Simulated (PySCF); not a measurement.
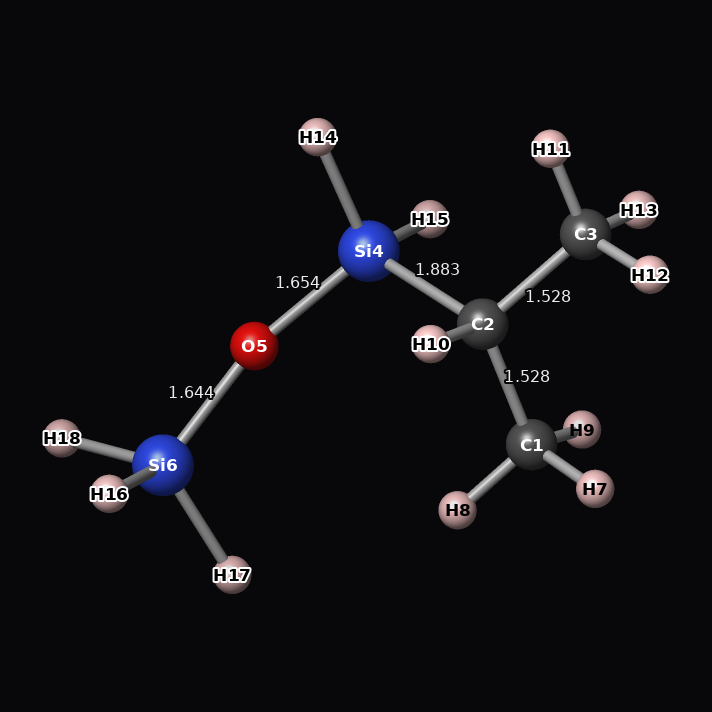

Bond lengths are marked in Å; every bond is drawn as one stick. The geometry was computed by an optimisation with PBE0-D3(BJ)/def2-SVP. No frequency run is at hand to confirm it as a minimum.

> Assign a bond order to each marked bond.

C1–C2 single; C2–C3 single; C2–Si4 single; Si4–O5 single; O5–Si6 single.

> Write the SMILES.

CC(C)[SiH2]O[SiH3]

Cost: the PBE0-D3(BJ)/def2-SVP geometry optimisation behind this (18 atoms in its input) took 96 s on one thread of AMD EPYC, with a peak memory of 0.62 GiB. The host was shared, so the time is rough.
